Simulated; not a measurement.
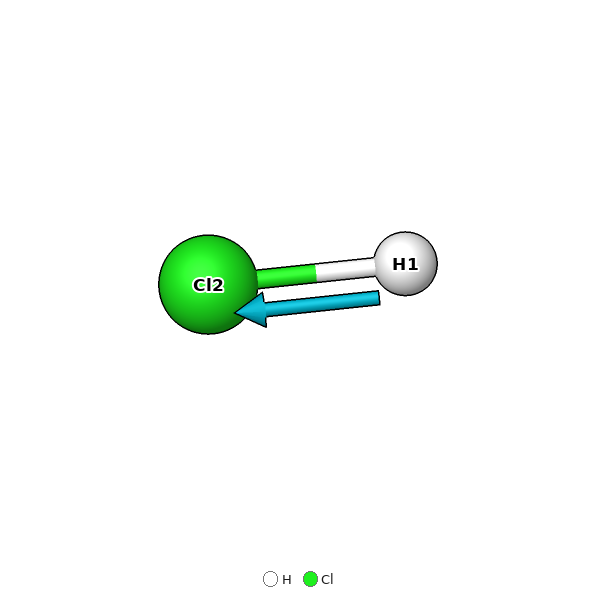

The arrows show one normal mode. Harmonic vibrations computed with RKS PBE0-D4/def2-TZVP at a stationary point of the same level.

What kind of motion is it?

Mostly Cl–H stretching.

Estimate its harmonic wavenumber.

2996 cm⁻¹; it is mode 1 of 1 counted from the lowest.

The PBE0-D4/def2-TZVP vibrational analysis behind this (2 atoms in its input) took 3.6 s on 4 threads of Intel Xeon at 2.5 GHz. The host was shared, so the time is rough. The program was a development build.
